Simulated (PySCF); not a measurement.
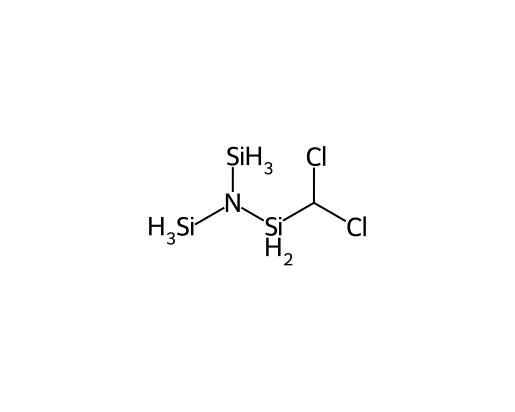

The geometry was computed by an optimisation with GFN2-xTB. No frequency run is at hand to confirm it as a minimum. Level of theory: CAM-B3LYP/def2-SVPD, gas phase (PySCF 2.14.0). Excitations: vertical, linear response.

Q: Give the LUMO energy (Kohn–Sham orbital) at this level.

A: 0.54 eV.

Q: What is the brightest of the 8 lowest singlets?

A: 7.59 eV.

Q: What is the HOMO energy (Kohn–Sham orbital)?

A: −8.97 eV.

Q: What is the dipole moment?

A: 1.47 D.

The geometry is semi-empirical. Around Si such bond lengths and angles can be off by a tenth of an ångström or more and by several degrees, and values that hang on the shape move with them.

The TDDFT CAM-B3LYP/def2-SVPD run behind this (16 atoms in its input) took 2.4 min of wall time on one thread of Arm Neoverse N1, with a peak memory of 1.1 GiB. The host was shared, so the time is rough.
